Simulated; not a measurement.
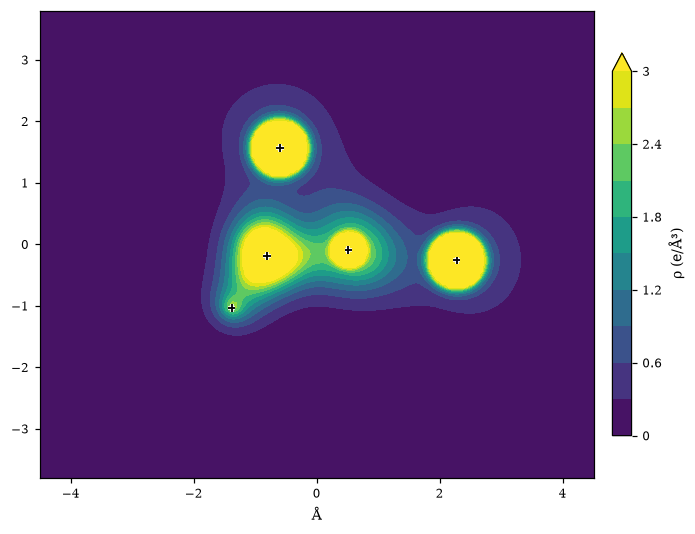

The electron density on a plane through atoms (crosses mark nuclei in the plane).

All numbers below come from an electronic-structure code, isolated molecule in a Gaussian basis; Kohn-Sham density functional theory, functional PBE0.

Candidates:
A. CHNSi2 (charge +1, doublet)
B. CH3AlInN
C. AlBFHP (doublet)

Question: Which candidate gave the map?

Answer: Candidate A: CHNSi2 on the molecular plane, which holds C, N, Si and H. C–N (1.33 Å): ρ at the midpoint is about 2.5 e/Å³. Si–N (1.76 Å): the density is about 0.95 e/Å³ at the midpoint.

Cost: 3 timed runs behind this (inputs of 5 to 7 atoms) took 25 to 27 s of wall time each, on one thread of Intel Xeon at 2.5 GHz (Skylake/Cascade Lake). The hosts were shared with other jobs. The program was a development build.
